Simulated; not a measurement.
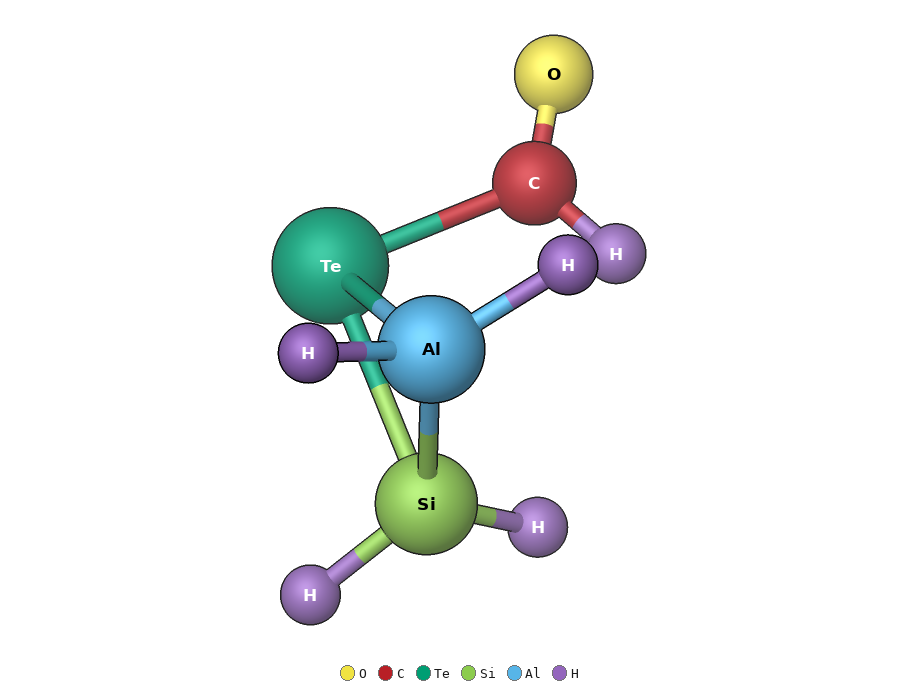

The picture shows the input geometry.

Input:

```yaml
crystal:
  periodic: [false, false, false]
  atoms:
    - {symbol: O, position_ang: [1.363944, -0.257675, 2.874375]}
    - {symbol: C, position_ang: [0.713312, -0.324009, 1.890318]}
    - {symbol: Te, position_ang: [1.593775, -0.593763, -0.093654]}
    - {symbol: Si, position_ang: [-0.750409, -0.890469, -1.209224]}
    - {symbol: Al, position_ang: [-0.234009, 1.441329, -0.938188]}
    - {symbol: H, position_ang: [-0.390478, -0.252406, 1.863883]}
    - {symbol: H, position_ang: [-0.411462, -1.698699, -2.410931]}
    - {symbol: H, position_ang: [-1.479285, -1.759196, -0.242372]}
    - {symbol: H, position_ang: [-0.722675, 2.072551, 0.433025]}
    - {symbol: H, position_ang: [0.400487, 2.211138, -2.164334]}
basis:
  gaussian: {orbitals: def2-SVP}
hamiltonian: {xc: {name: BLYP}}
md: {timestep: 0.5 fs, n_steps: 50, ensemble: nvt_langevin, temperature: 700, initial_velocities: maxwell_boltzmann, friction: 0.01, seed: 325}
```

It was started with:

```sh
dft run in.yaml --threads 4 --pin off --events-out ev --progress --plain --max-ram 10444MiB
```

Result (its end):

```
mean field -24923.07872663 eV, -915.9062497343 hartree, gradient 1.1e-5 eV, S^2 0.000000; 1 other end points of the search recorded, 0 dependent functions left out
the calculation of the forces begins
reference -24923.07910412 eV, -915.9062636068 hartree; 35, 35 occupied and 80, 80 virtual orbitals, 1300 factors
md step    50: t =    25.00 fs  T =   561.0 K  F+E_penalty+E_count = -24923.07872663 eV  E_kin = 0.725127 eV  (32 SCF iters)
Total energy: -24923.07910412 eV, -915.9062636068 hartree
Atom 0 at     1.461213    -0.454603     3.099323 Å, force    -0.369785     0.150254    -1.016953 eV/Å
Atom 1 at     0.795888    -0.300036     2.108244 Å, force    -0.222811    -0.112497     0.532154 eV/Å
Atom 2 at     1.559391    -0.632614    -0.121695 Å, force     0.420715     0.500155     1.062853 eV/Å
Atom 3 at    -0.809069    -0.787747    -1.189415 Å, force    -0.454476    -1.654922    -0.304755 eV/Å
Atom 4 at    -0.297915     1.499303    -0.981342 Å, force    -0.233330     0.996422    -0.047964 eV/Å
Atom 5 at    -0.317371     0.008838     2.135593 Å, force     0.747828    -0.198956    -0.184377 eV/Å
Atom 6 at    -0.363544    -1.831881    -2.265830 Å, force    -0.460419     0.620018     0.450857 eV/Å
Atom 7 at    -1.511988    -1.554607    -0.064597 Å, force     0.024868     0.110605    -0.384014 eV/Å
Atom 8 at    -1.108884     2.286444     0.233157 Å, force     0.531823    -0.383121    -0.373334 eV/Å
Atom 9 at     0.317760     2.191499    -2.296067 Å, force     0.015587    -0.027958     0.265535 eV/Å
Dipole moment:    -0.174926    -0.156989    -0.059544 e Å
```

The calculation finished and met its thresholds.

Timing: the run behind this (10 atoms in its input) took 72 s of wall time on 4 threads of Arm Neoverse V1. The host was shared, so the time is rough. The program was a development build.
